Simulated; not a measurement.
**CH7InO: geometry relaxation (part 1 of 2)**

The run: geometry relaxation of CH7InO, SMILES C[OH+][InH3-]. Method and program: HF/STO-3G, RHF.

Figures and captions count atoms from 1; the log counts them from 0 in places.

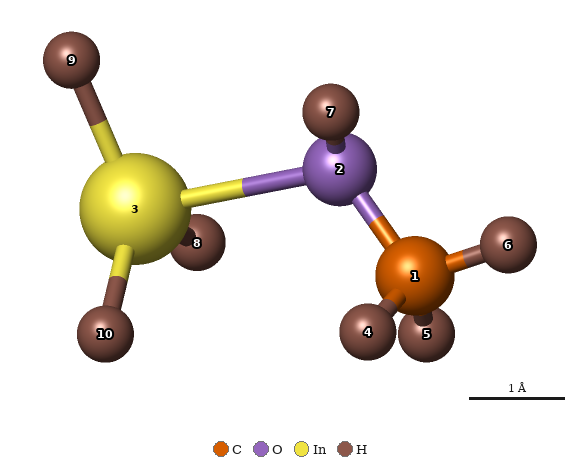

Figure 1. The structure as given in the input (ball-and-stick view, seen at a tilt; atoms are numbered from 1 in the order of the input). Sticks mark near contacts. Bond lengths as drawn: C–H 1.09 Å, C–O 1.43 Å, H–In 1.73 to 1.74 Å, H–O 0.96 Å and In–O 2.40 Å.

Input:
```yaml
basis:
  gaussian: {orbitals: STO-3G}
crystal:
  periodic: [false, false, false]
  atoms:
    - symbol: C
      position_ang: [0.650060, 1.484373, -1.239591]
    - symbol: O
      position_ang: [0.127900, 0.837900, -0.081500]
    - symbol: In
      position_ang: [1.279900, -1.097400, 0.739200]
    - symbol: H
      position_ang: [1.658176, 1.866919, -1.060920]
    - symbol: H
      position_ang: [0.690279, 0.731580, -2.025158]
    - symbol: H
      position_ang: [-0.011007, 2.294340, -1.555735]
    - symbol: H
      position_ang: [0.025745, 1.477464, 0.629080]
    - symbol: H
      position_ang: [0.573400, -2.157900, -0.442400]
    - symbol: H
      position_ang: [0.621200, -1.073300, 2.336400]
    - symbol: H
      position_ang: [2.835000, -0.407900, 0.407200]
hamiltonian: {xc: hf}
relax: {}
```

Hardware: 1 thread of Arm Neoverse V2, 128 GiB of memory available, shared host.

Launch command:
```bash
dft run job.yaml --threads 1 --pin off --max-ram 2610MiB --events-out events.jsonl --progress --plain --runs-dir runs
```

Output:
```
The last accepted step is kept in runs//last_step.txt (removed where the run ends without a failure and the disk answers)
Functional definition: HF
  name "HF"
  exchange = exact_x
  correlation = 0
629 factors; integrals over basis functions are off by at most 3.0e-5 eV
mean field evaluation 1: about -157775.0135 eV, gradient 1.7e1 eV
mean field evaluation 2: about -157775.0842 eV, gradient 1.7e1 eV
mean field evaluation 4: about -157776.3252 eV, gradient 1.2e0 eV
mean field evaluation 8: about -157776.3319 eV, gradient 1.5e-5 eV
mean field -157776.33187059 eV, -5798.1732516052 hartree, gradient 6.6e-6 eV, S^2 0.000000; 0 other end points of the search recorded, 0 dependent functions left out
the calculation of the forces begins
reference -157776.33187059 eV, -5798.1732516052 hartree; 35, 35 occupied and 9, 9 virtual orbitals, 629 factors
relax step   1: F+E_penalty+E_count = -157776.33187059 eV  Δ(F+E_penalty+E_count) = +0.000e0 eV  max|allowed force component| = 2.833e0 eV/Å  Δτ_max = 0.0000 Å  (29 SCF iters, accepted)
these checks for a lower state are left out or cut short: starts, cluster_reference, orbital_swaps, neighbouring_geometries, increment
629 factors; integrals over basis functions are off by at most 3.5e-5 eV
mean field evaluation 16: about -157776.9091 eV, gradient 1.7e-4 eV
mean field -157776.90907786 eV, -5798.1944635814 hartree, gradient 9.4e-6 eV, S^2 0.000000; 0 other end points of the search recorded, 0 dependent functions left out
[... from here on the field's lines of each further geometry are left out, up to the last ...]
relax step   2: F+E_penalty+E_count = -157776.90907786 eV  Δ(F+E_penalty+E_count) = -5.772e-1 eV  max|allowed force component| = 4.144e-1 eV/Å  Δτ_max = 0.1948 Å  (28 SCF iters, accepted)
relax step   3: F+E_penalty+E_count = -157776.94228073 eV  Δ(F+E_penalty+E_count) = -3.320e-2 eV  max|allowed force component| = 1.443e-1 eV/Å  Δτ_max = 0.0991 Å  (22 SCF iters, accepted)
relax step   4: F+E_penalty+E_count = -157776.94729047 eV  Δ(F+E_penalty+E_count) = -5.010e-3 eV  max|allowed force component| = 4.626e-2 eV/Å  Δτ_max = 0.0424 Å  (24 SCF iters, accepted)
relax step   5: F+E_penalty+E_count = -157776.94996802 eV  Δ(F+E_penalty+E_count) = -2.678e-3 eV  max|allowed force component| = 1.614e-1 eV/Å  Δτ_max = 0.0673 Å  (23 SCF iters, accepted)
relax step   6: F+E_penalty+E_count = -157776.94918050 eV  Δ(F+E_penalty+E_count) = +7.875e-4 eV  max|allowed force component| = 1.783e-1 eV/Å  Δτ_max = 0.0314 Å  (23 SCF iters, rejected (line search))
relax step   7: F+E_penalty+E_count = -157776.95054923 eV  Δ(F+E_penalty+E_count) = -5.812e-4 eV  max|allowed force component| = 2.536e-2 eV/Å  Δτ_max = 0.0153 Å  (24 SCF iters, accepted)
relax step   8: F+E_penalty+E_count = -157776.95076350 eV  Δ(F+E_penalty+E_count) = -2.143e-4 eV  max|allowed force component| = 1.765e-2 eV/Å  Δτ_max = 0.0270 Å  (24 SCF iters, accepted)
relax step   9: F+E_penalty+E_count = -157776.90655163 eV  Δ(F+E_penalty+E_count) = +4.421e-2 eV  max|allowed force component| = 6.720e-1 eV/Å  Δτ_max = 0.0553 Å  (23 SCF iters, rejected (line search))
relax step  10: F+E_penalty+E_count = -157776.95093225 eV  Δ(F+E_penalty+E_count) = -1.687e-4 eV  max|allowed force component| = 4.254e-3 eV/Å  Δτ_max = 0.0189 Å  (24 SCF iters, accepted)
relax step  11: F+E_penalty+E_count = -157776.95108645 eV  Δ(F+E_penalty+E_count) = -1.542e-4 eV  max|allowed force component| = 2.723e-2 eV/Å  Δτ_max = 0.0426 Å  (23 SCF iters, accepted)
relax step  12: F+E_penalty+E_count = -157776.95050605 eV  Δ(F+E_penalty+E_count) = +5.804e-4 eV  max|allowed force component| = 8.588e-2 eV/Å  Δτ_max = 0.0475 Å  (23 SCF iters, rejected (line search))
relax step  13: F+E_penalty+E_count = -157776.95117738 eV  Δ(F+E_penalty+E_count) = -9.092e-5 eV  max|allowed force component| = 2.468e-2 eV/Å  Δτ_max = 0.0187 Å  (24 SCF iters, accepted)
relax step  14: F+E_penalty+E_count = -157776.95123471 eV  Δ(F+E_penalty+E_count) = -5.733e-5 eV  max|allowed force component| = 2.469e-2 eV/Å  Δτ_max = 0.0209 Å  (24 SCF iters, accepted)
relax step  15: F+E_penalty+E_count = -157776.95127273 eV  Δ(F+E_penalty+E_count) = -3.802e-5 eV  max|allowed force component| = 1.847e-2 eV/Å  Δτ_max = 0.0110 Å  (24 SCF iters, accepted)
relax step  16: F+E_penalty+E_count = -157776.95130400 eV  Δ(F+E_penalty+E_count) = -3.127e-5 eV  max|allowed force component| = 1.377e-2 eV/Å  Δτ_max = 0.0106 Å  (24 SCF iters, accepted)
the calculation of the forces begins
reference -157776.95131310 eV, -5798.1960156979 hartree; 35, 35 occupied and 9, 9 virtual orbitals, 629 factors
relax step  17: F+E_penalty+E_count = -157776.95131310 eV  Δ(F+E_penalty+E_count) = -9.104e-6 eV  max|allowed force component| = 8.529e-3 eV/Å  Δτ_max = 0.0050 Å  (24 SCF iters, accepted)
629 factors; integrals over basis functions are off by at most 4.3e-5 eV
mean field evaluation 128: about -157776.9513 eV, gradient 1.7e-4 eV
```

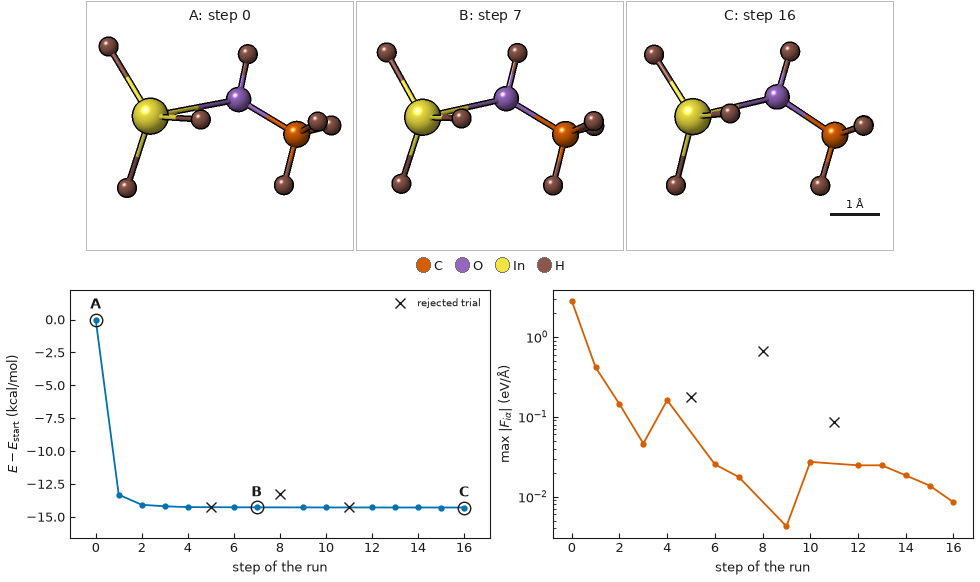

Figure 2. Frames of the relaxation (ball-and-stick view, seen at a tilt) above the curves, on which the letters mark them (the first geometry is step 0 here and step 1 in the log).

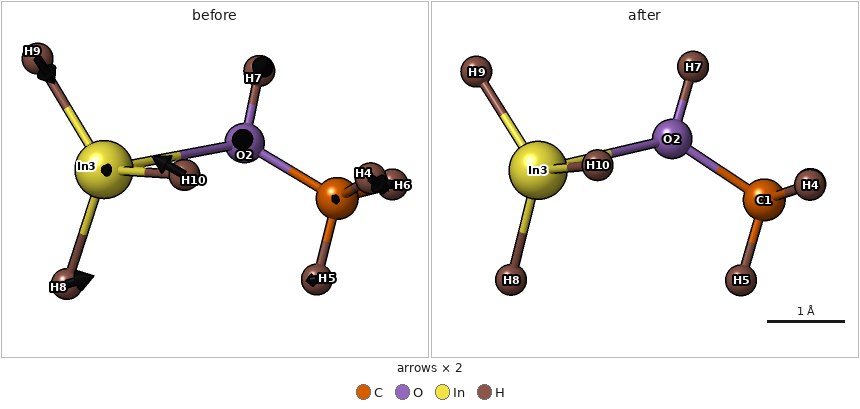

Figure 3. Before (left) and after (right) the relaxation, at one scale (ball-and-stick view, seen at a tilt). The black arrows give the displacements, magnified 2 times. The energy falls by 14.3 kcal/mol in 16 geometry steps. Largest force component: 2.8 eV/Å at the start, 0.0085 eV/Å at the end. The line search rejected the trial steps at points 5, 8, 11 (counted from 0) and went back. H10 moves most after the best rigid fit: 0.26 Å. Largest moves by element: H 0.26 Å, O 0.22 Å, In 0.08 Å, C 0.05 Å. Among the contacts that change: O2–In3 2.397 → 2.185 Å, In3–H8 1.738 → 1.589 Å, In3–H10 1.733 → 1.595 Å, In3–H9 1.728 → 1.591 Å. Among the angles that change: In3–O2–H7 109.6° → 116.0°, C1–O2–In3 117.9° → 124.1°, O2–In3–H8 93.7° → 97.3°. (Atoms are counted from 1 in the order of the input.)

```
mean field -157776.95131310 eV, -5798.1960156979 hartree, gradient 9.1e-6 eV, S^2 0.000000; 1 other end points of the search recorded, 0 dependent functions left out
the calculation of the forces begins
reference -157776.95131310 eV, -5798.1960156979 hartree; 35, 35 occupied and 9, 9 virtual orbitals, 629 factors
Total energy: -157776.95131310 eV, -5798.1960156979 hartree
Atom 0 at     0.624206     1.447376    -1.239983 Å, force     0.002682     0.003483    -0.004597 eV/Å
Atom 1 at     0.319874     0.810975     0.013347 Å, force    -0.000783    -0.004117    -0.007522 eV/Å
Atom 2 at     1.236225    -1.052181     0.693952 Å, force     0.002692    -0.003262    -0.001983 eV/Å
Atom 3 at     1.599858     1.942453    -1.203189 Å, force    -0.008529    -0.004498    -0.000841 eV/Å
Atom 4 at     0.645679     0.669135    -2.004748 Å, force    -0.000244     0.005560     0.005722 eV/Å
Atom 5 at    -0.147219     2.180217    -1.492579 Å, force     0.006322    -0.005579     0.001555 eV/Å
Atom 6 at     0.230711     1.519143     0.688232 Å, force    -0.000496     0.006279     0.005741 eV/Å
Atom 7 at     0.692276    -1.983357    -0.473179 Å, force     0.000138     0.001356     0.001129 eV/Å
Atom 8 at     0.506926    -1.045942     2.107833 Å, force    -0.000890     0.000315     0.000747 eV/Å
Atom 9 at     2.742116    -0.531744     0.616891 Å, force    -0.000891     0.000463     0.000050 eV/Å
Dipole moment:    -0.221422     0.931268    -0.320168 e Å
```

Trajectory as extended XYZ (Å, eV, eV/Å), 17 frames, from step=1 to step=17:
```
10
Properties=species:S:1:pos:R:3:forces:R:3 step=1 energy=-157776.33187
C     0.6501    1.4844   -1.2396    0.0150   0.2927  -0.0946
O     0.1279    0.8379   -0.0815    0.5505  -2.8332  -0.0120
In    1.2799   -1.0974    0.7392   -0.5495   0.5360  -0.5695
H     1.6582    1.8669   -1.0609    0.0415   0.1194  -0.0588
H     0.6903    0.7316   -2.0252    0.0368  -0.0353  -0.1348
H    -0.0110    2.2943   -1.5557    0.0547   0.1175  -0.0581
H     0.0257    1.4775    0.6291   -0.0878   1.4138   0.8848
H     0.5734   -2.1579   -0.4424    0.8201   1.0574   1.2714
H     0.6212   -1.0733    2.3364    0.7198   0.0619  -1.6491
H     2.8350   -0.4079    0.4072   -1.6011  -0.7301   0.4207
10
Properties=species:S:1:pos:R:3:forces:R:3 step=2 energy=-157776.90908
C     0.6578    1.4587   -1.2217    0.1459   0.0093  -0.2902
O     0.1973    0.7725   -0.0432   -0.0904   0.4144   0.2773
In    1.2168   -1.0300    0.6773    0.1455  -0.1563   0.1736
H     1.6579    1.8795   -1.0716   -0.0425  -0.0379   0.0611
H     0.7048    0.7211   -2.0244    0.0133  -0.0082  -0.0127
H    -0.0240    2.2616   -1.5216   -0.0730  -0.1259   0.1952
H     0.0378    1.4655    0.6430    0.0307  -0.2686  -0.1679
H     0.6480   -2.0656   -0.3385   -0.2348  -0.2085  -0.3627
H     0.6877   -1.0369    2.1569   -0.2525   0.1635   0.2471
H     2.6665   -0.4702    0.4503    0.3577   0.2183  -0.1206
10
Properties=species:S:1:pos:R:3:forces:R:3 step=3 energy=-157776.94228
C     0.6640    1.4405   -1.2122   -0.0367   0.0944  -0.0305
O     0.2215    0.7622   -0.0225   -0.0135   0.0883  -0.0103
In    1.2374   -1.0473    0.6728   -0.0941   0.1443   0.0532
H     1.6523    1.8885   -1.0646   -0.0289  -0.0142  -0.0034
H     0.7238    0.6985   -2.0105   -0.0032   0.0055   0.0217
H    -0.0501    2.2194   -1.4961    0.0183  -0.0413   0.0074
H     0.0637    1.4514    0.6622    0.0253  -0.0779  -0.0435
H     0.6241   -2.0503   -0.3853    0.0038  -0.0865  -0.0356
H     0.6252   -0.9620    2.1396    0.0274  -0.0459   0.0146
H     2.6888   -0.4449    0.4231    0.1015  -0.0667   0.0264
10
Properties=species:S:1:pos:R:3:forces:R:3 step=4 energy=-157776.94729
C     0.6590    1.4548   -1.2217   -0.0086   0.0042   0.0069
O     0.2286    0.7681   -0.0322    0.0336  -0.0428   0.0117
In    1.2333   -1.0486    0.6812   -0.0166   0.0463   0.0059
H     1.6428    1.9121   -1.0766   -0.0119   0.0080  -0.0027
H     0.7243    0.7144   -2.0207   -0.0044   0.0026   0.0016
H    -0.0651    2.2248   -1.5010   -0.0019  -0.0070  -0.0021
H     0.0708    1.4515    0.6562    0.0008   0.0039   0.0037
H     0.6260   -2.0667   -0.3754    0.0078   0.0057   0.0013
H     0.6256   -0.9764    2.1526    0.0037   0.0142  -0.0412
H     2.7053   -0.4779    0.4441   -0.0026  -0.0351   0.0150
```

The run behind this (10 atoms in its input) took 23 s of wall time on one thread of Arm Neoverse V2. The machine was shared, and the program was a development build.
